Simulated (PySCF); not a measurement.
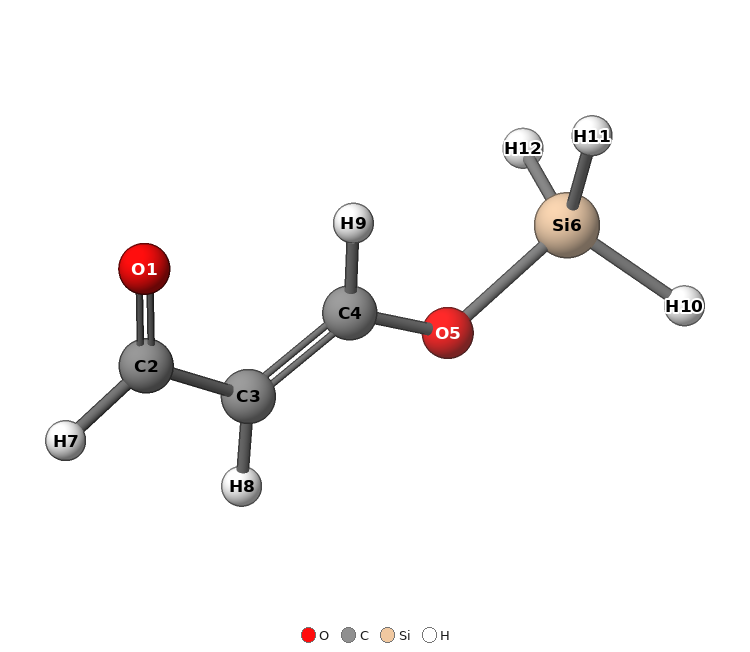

Computed geometry: PBE0-D3(BJ)/def2-SVP optimisation. No frequency run is at hand to confirm it as a minimum. Properties computed with B3LYP/pcJ-1 indirect spin-spin coupling, non-relativistic, gas phase (PySCF 2.14.0). Isotopes: 13C, 1H, 17O, 29Si.

Give the spin–spin coupling constants of these pairs, with the number of bonds between them: O5/Si6, Si6/H12, Si6/H10, Si6/H11, C4/Si6, C3/Si6, Si6/H9.

| pair | bonds apart | J (Hz) |
| --- | --- | --- |
| O5, Si6 | 1 | −31.8 |
| Si6, H12 | 1 | −247.8 |
| Si6, H10 | 1 | −261.6 |
| Si6, H11 | 1 | −232.0 |
| C4, Si6 | 2 | 1.5 |
| C3, Si6 | 3 | −4.8 |
| Si6, H9 | 3 | −5.8 |

Run time: the B3LYP/pcJ-1 indirect spin-spin coupling run behind this took 31 s of wall time on one thread of Arm Neoverse V2. Shared host.
